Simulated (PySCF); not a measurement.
Single-point calculation of ScCl₃

The run: single-point calculation of ScCl₃, SMILES [Cl][Sc]([Cl])[Cl]. Method and program: B3LYP/def2-TZVPP, RKS, dispersion D4 (PySCF 2.14.0).

The geometry was optimised with PBE0-D4/def2-TZVP.

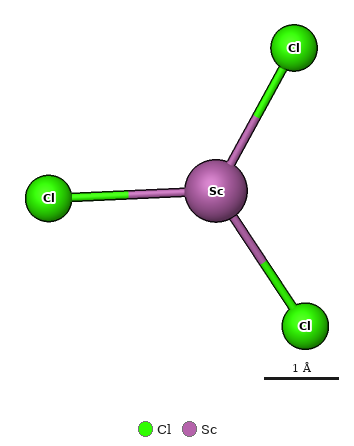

The structure as given in the input (ball-and-stick view, seen at a tilt). Sticks mark near contacts.

The input (job.py):
```python
# [Cl][Sc]([Cl])[Cl]
from pyscf import gto, dft

molecule = gto.M(
    atom='''
Cl     1.161819     1.193005     3.938066
Sc     0.028527    -0.029956    -0.011518
Cl     0.715184    -4.065071    -1.286248
Cl    -1.793770     2.781392    -2.686195
''',
    max_memory=1860,
    basis='def2-tzvpp',
    verbose=3,
    unit='bohr',
    spin=0,
)

myscf = dft.RKS(molecule, xc='b3lyp')
myscf.grids.level = 5
myscf.disp = 'd4'
myscf.conv_tol = 1e-10
myscf.kernel()
if not myscf.converged:
    myscf = myscf.newton().run(myscf.mo_coeff, myscf.mo_occ)

etot = myscf.e_tot
print('Final energy', etot)
```

Machine: 1 thread of Arm Neoverse V1, 24 GiB of memory available, shared host.

Launch command:
```bash
OMP_NUM_THREADS=1 python job.py
```

What the program printed:
```
[file] SyntaxWarning: invalid escape sequence '\W'
  S = {(paw_set(r)[0], bool(re.search(r"spin_orbit\W+true|paw_fr", str((r.get("files") or {}).get("input") or "")) or re.search("(?i)spin.orbit\W+(value\W+)?(true|yes)|value\W+spin-orbit", json.dumps(r.get("inputs"), default=str)))) for r in records}
converged SCF energy = -2141.67346283245
Final energy -2141.6734628324516
```

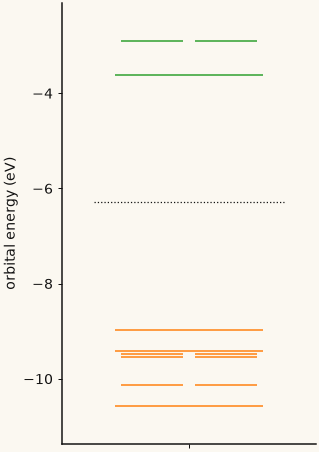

Orbital energies near the frontier; the dotted line parts filled from empty levels, and levels within 0.02 eV of each other stand side by side. Highest filled −8.98 eV, lowest empty −3.61 eV, 5.37 eV apart.

Summary:

```tsv
quantity	value
outcome	converged
total energy	−2141.673463 hartree
dispersion energy	−0.007247 hartree
basis functions	190
HOMO	−8.98 eV
LUMO	−3.61 eV
dipole moment	0.00 D
wall time	56 s
peak memory	1.8 GiB
```
